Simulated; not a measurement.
**C2H4FNSi: density, localisation and related maps**

```xyz
9

F    -1.7396   -0.2949    1.5485
Si   -0.5934    0.3865    0.6693
C     1.1488   -0.2623    0.6486
N     1.1634   -0.4292   -0.6255
C    -0.2407   -0.2087   -1.0771
H    -0.7221    1.8523    0.8790
H     2.0518   -0.4028    1.2393
H    -0.6863   -1.1606   -1.3719
H    -0.2934    0.4735   -1.9275
```

Geometry: PBE0-D4/def2-TZVP.

All numbers below come from RKS PBE0-D4/def2-TZVPP.

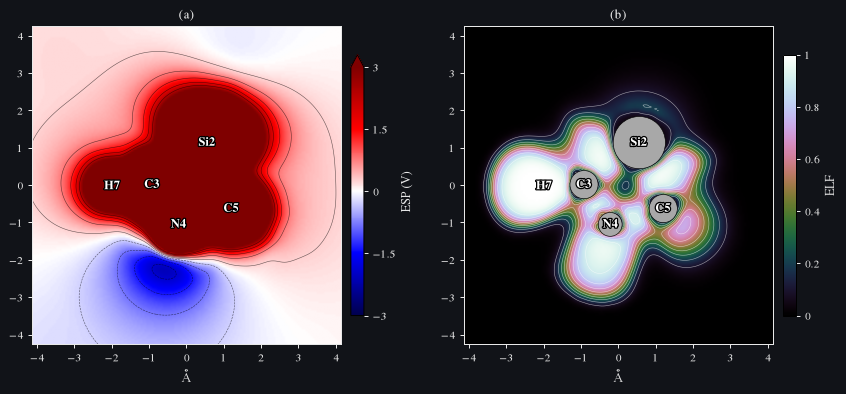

Figure 1. (a) electrostatic potential; (b) ELF on the plane of atoms C3, Si2 and C5. Grey discs cover the atomic cores in the ELF map.

> What do the fields say about this system?

The section cuts through Si, C, N and H sites. C–N (1.29 Å): the ELF peaks at about 0.90 between the atoms (a covalent bond). C–Si (1.86 Å): the ELF peaks at about 0.95 between the atoms, as expected for a covalent bond. C–H (1.09 Å): the ELF climbs to about 1 towards the hydrogen, as it does in any bond to H; an ordinary covalent bond to hydrogen. The ELF also peaks beside N4, away from the bonds: lone-pair regions. In this plane, outside the dense part of the molecule, the potential is most negative (−2.1 V) near N4.

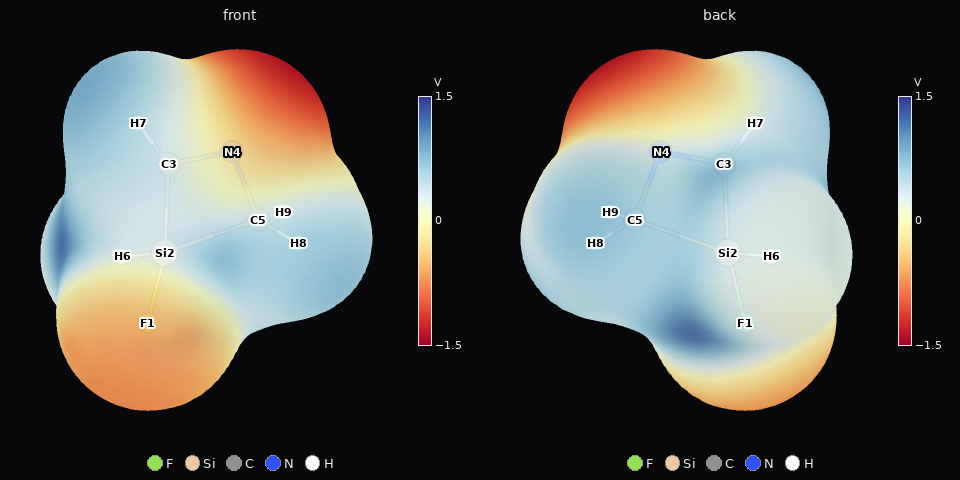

Figure 2. The electrostatic potential painted on the density surface at 0.001 e/bohr³, seen from the front and from behind; the colour scale runs from red (negative) to blue (positive).

> Where is the surface potential most negative and most positive?

The most negative region (about −1.3 V, or −30 kcal/mol for a unit charge) lies over N4, the most positive (about +1.2 V, or +28 kcal/mol for a unit charge) over Si2. N4 is a likely acceptor of a hydrogen bond.

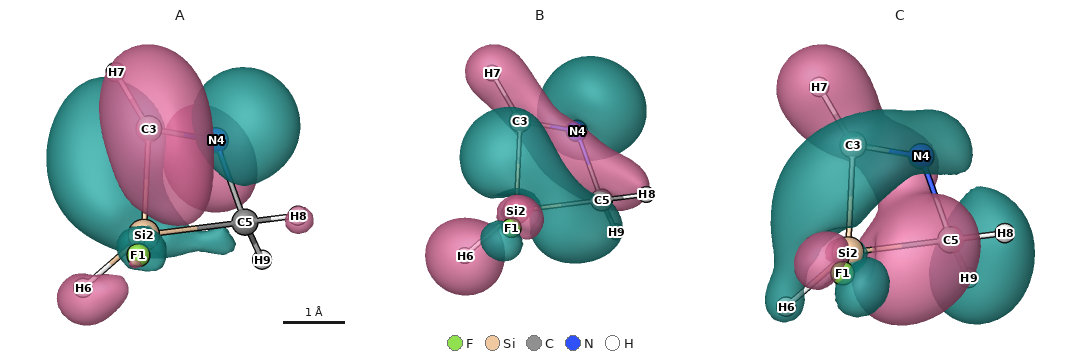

Figure 3. Three frontier orbitals at ±0.1 Å⁻³ᐟ² (teal and pink are the two phases), in no order.

> Order the three orbitals by energy and name them.

C is the HOMO−1 (−9.12 eV). It lies mainly on C5 (about 30 %), C3 (about 20 %), Si2 (about 20 %), N4 (about 10 %) and H9 (about 10 %). B is the HOMO (−7.17 eV). By Hirshfeld shares it lies mainly on N4 (about 50 %), Si2 (about 15 %), C3 (about 15 %) and C5 (about 10 %). A is the LUMO (−1.21 eV). Its weight (Hirshfeld) is mainly on N4 (about 35 %), C3 (about 30 %) and Si2 (about 15 %); π-antibonding (π*) across N4–C3.

> What is the HOMO–LUMO gap?

5.96 eV between the orbital energies.

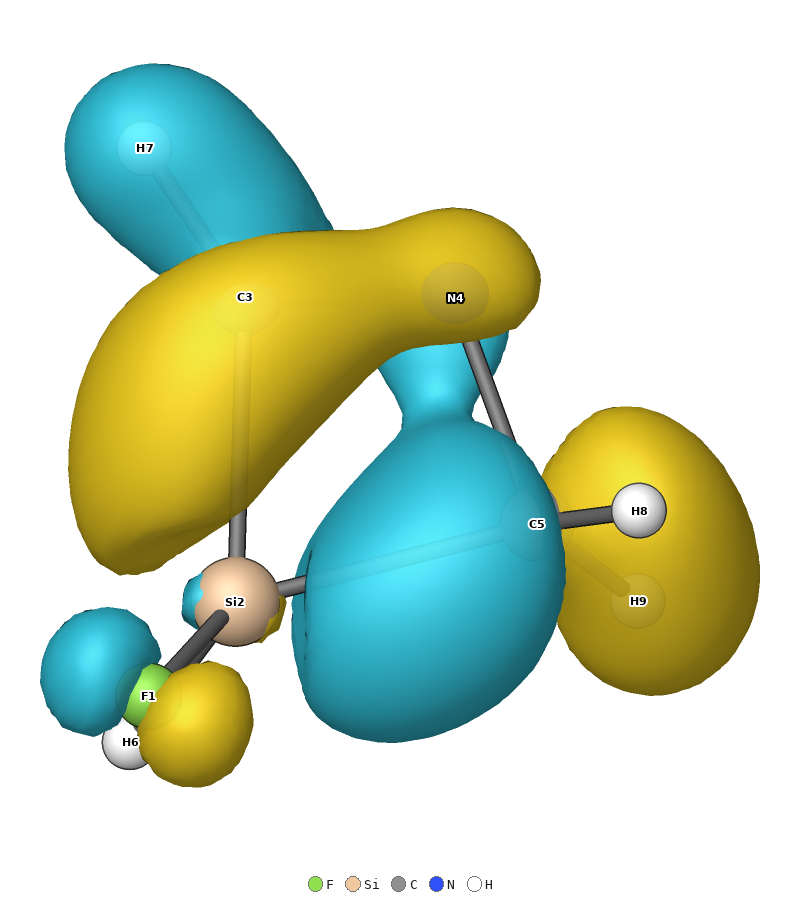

Figure 4. The HOMO−1 at ±0.15 Å⁻³ᐟ² (yellow and cyan are the two phases), seen at a tilt.

> Describe this orbital and give its energy.

By Hirshfeld shares it lies mainly on C5 (about 30 %), C3 (about 20 %), Si2 (about 20 %), N4 (about 10 %) and H9 (about 10 %). Its energy is −9.12 eV.

The PBE0-D4/def2-TZVPP single point behind this (9 atoms in its input) needed 4 s of wall time on 2 threads of Arm Neoverse V1. The command was `dft run in.yaml --threads 2 --pin off --events-out ev --progress --plain --max-ram 4352MiB`. The host was shared, and the program was a development build.
